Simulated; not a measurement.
# States layer by layer in 1T-TiO₂ monolayer

The density of states of 1T-TiO₂ monolayer, projected onto the atoms of each layer (RPBE-D3(BJ), 18 × 18 k-points in the plane). Symbols along the top name the layers, the dashed line is the valence edge. The brightest or darkest 1 % of values share one colour.

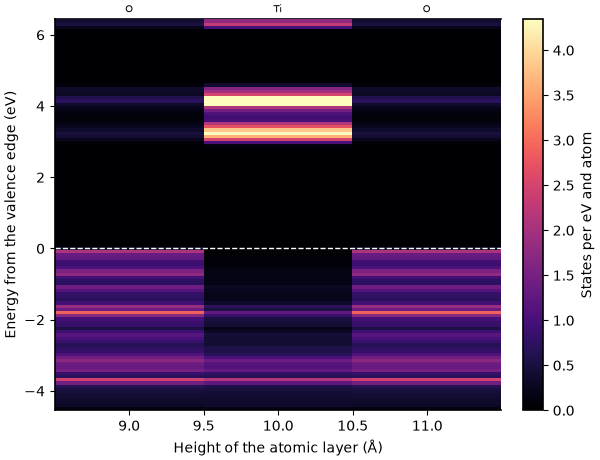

On this mesh of k-points the gap is 2.92 eV, and no layer has states in it. In the top 1 eV of the valence band the O layers at 9.0 and 11.0 Å have the most states per atom (1.14 per eV), in the lowest 1 eV of the conduction band the Ti layer at 10.0 Å (2.14). The sheet is a model: the run doesn't tell whether it can be made.

Unless a measurement is named, the values are calculated.

Run time: 15 s on 2 threads of Intel Xeon 6975P-C (Granite Rapids), shared host (SCF, bands and DOS, RPBE-D3(BJ), TiO2, 3 atoms, k-mesh 18×18×1, cutoff 420 eV).
